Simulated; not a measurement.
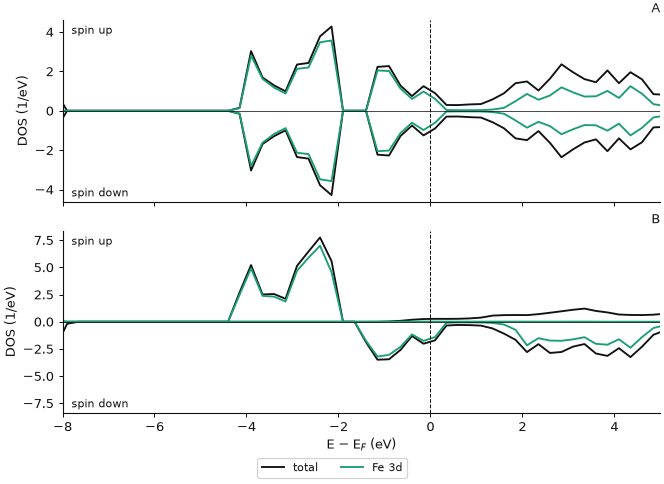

Spin-resolved densities of states of LiFeF₂, space group Pmmn (No. 59), 8 atoms in the cell, a structure borrowed from another compound, in two magnetic states on the same cell (spin down negative; each from its own Fermi level). Method: DFT with r2SCAN, PAW plane waves, Ueff = 1.78 eV on Fe d, spin-polarised, 4×6×3 k mesh, 500 eV cutoff, Fermi-Dirac smearing of 0.021 eV.

Question: Which panel is which state: antiferromagnetic and ferromagnetic?

Answer: A is antiferromagnetic (net moment 0.0 μB, local moments 6.3 μB in all, metal); B is ferromagnetic (net moment 6.4 μB, local moments 6.5 μB in all, metal). Unequal spin channels mark a net moment; equal ones mean that moments cancel or are absent.

Question: Which of these states is lowest in energy?

Answer: The two lowest lie within 6 meV an atom, the ferromagnetic one lower, which is too close to call at this level.

The structure was built from a prototype or by substitution, so it need not be a known phase.

Time and hardware: of two timed runs behind this (inputs of 8 atoms), the shorter took 79 s of wall time and the longer 2 min, on one thread (processor not recorded). The program was a development build.
